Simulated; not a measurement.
# C14H14N2O2Ti (Ti(C5H4Me)2(NCO)2): what the fields show

```xyz
33

Ti    0.0403    0.2681   -0.1311
C     0.3049    0.4596    2.2832
C     1.6570    0.6001    2.9091
C    -0.5559    1.5166    1.8409
C    -1.7367    0.9487    1.2999
C    -1.6188   -0.4758    1.3936
C    -0.3747   -0.7648    2.0141
H     2.3590   -0.1572    2.5081
H     1.5975    0.4560    4.0088
H     2.0892    1.6018    2.7254
H    -0.3177    2.5860    1.8822
H    -2.5888    1.5027    0.8898
H    -2.3637   -1.2146    1.0759
H     0.0246   -1.7662    2.2086
C    -0.8913   -0.9516   -2.0108
C    -1.0280   -2.4431   -2.0298
C    -1.8617   -0.0168   -1.5511
C    -1.3523    1.3060   -1.7420
C    -0.0773    1.1893   -2.3643
C     0.2193   -0.1876   -2.5053
H    -0.0429   -2.9458   -1.9830
H    -1.5247   -2.7725   -2.9678
H    -1.6434   -2.8102   -1.1845
H    -2.8421   -0.2748   -1.1340
H    -1.8603    2.2434   -1.4859
H     0.5895    2.0185   -2.6212
H     1.1562   -0.6064   -2.8906
N     1.4303    1.6488   -0.1361
C     2.2737    2.4925    0.0762
O     3.1108    3.3193    0.2728
N     1.2676   -1.2644   -0.1001
C     1.9449   -2.2623   -0.2207
O     2.6154   -3.2434   -0.3306
```

Geometry: PBE-D4/def2-SVP.

The calculation used RKS PBE0-D4/def2-TZVP.

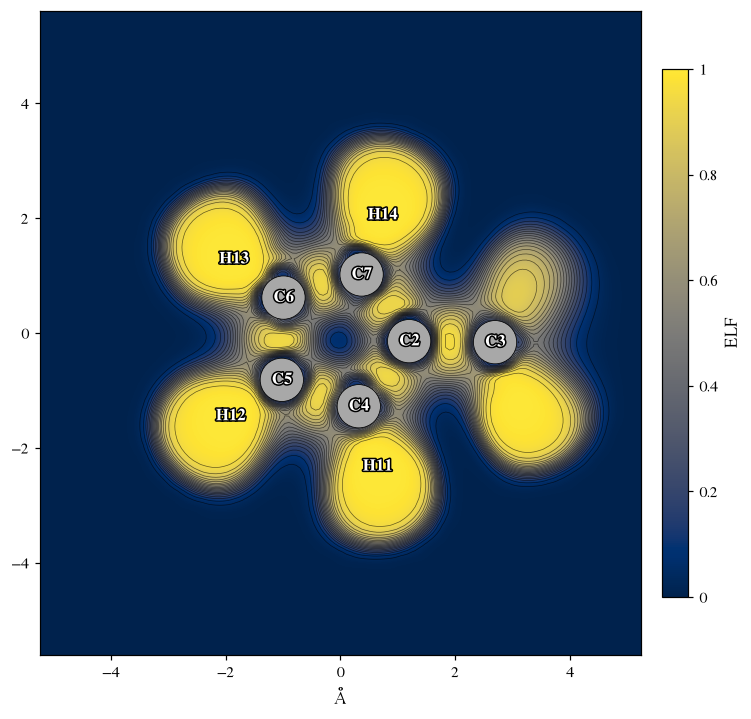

Figure 1. Electron localisation function on the plane of atoms C2, C7 and H14. Grey discs cover the atomic cores.

What do the fields say about this system?

- The plane passes through C and H nuclei.
- C–C (1.43 Å): the ELF peaks at about 0.95 between the atoms: localised, covalent bonding.
- C–H (1.10 Å): the ELF climbs to about 1 towards the hydrogen, as it does in any bond to H (a covalent bond by its length).
- C–C (1.50 Å): the ELF peaks at about 0.95 between the atoms, as expected for localised, covalent bonding.

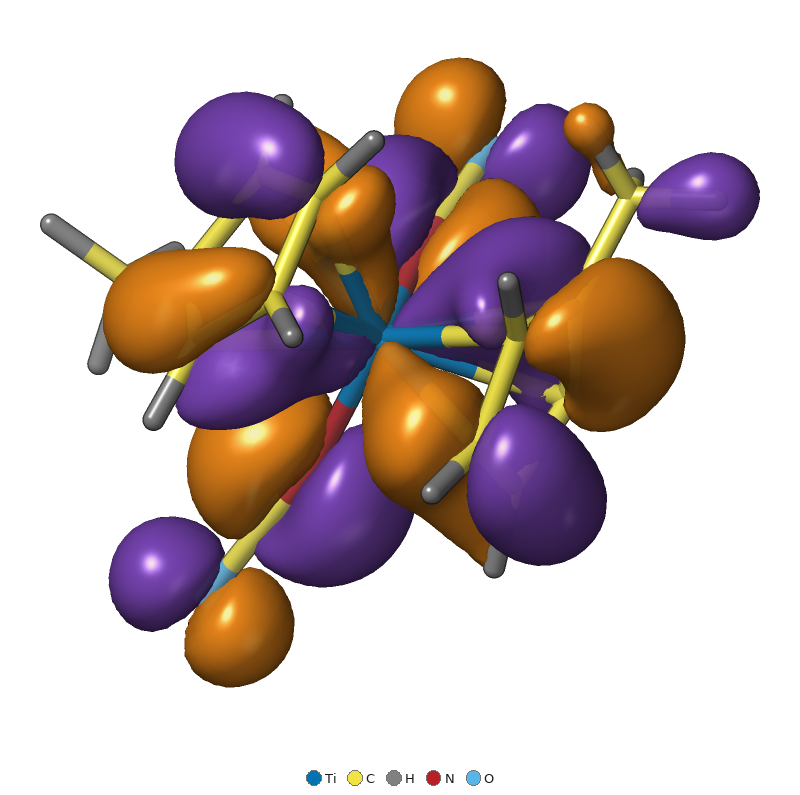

Figure 2. The HOMO−1 at ±0.06 Å⁻³ᐟ² (orange and purple are the two phases), seen at a tilt.

Describe this orbital and give its energy.

By Hirshfeld shares it lies mainly on N31 (about 10 %), N28 (about 10 %), C15 (about 10 %), Ti1 (about 10 %), O33 (about 10 %) and O30 (about 5 %). Its energy is −6.87 eV.

The PBE0-D4/def2-TZVP single point behind this (33 atoms in its input) took 5.5 s (wall time) on one NVIDIA H100 GPU, with 2 threads of AMD EPYC 7R13. The command was `dft run in.yaml --threads 2 --pin off --events-out ev --progress --plain --max-ram 22528MiB --backend cuda --devices 0, --max-vram 18GiB`. The host and GPU were shared, and the program was a development build.
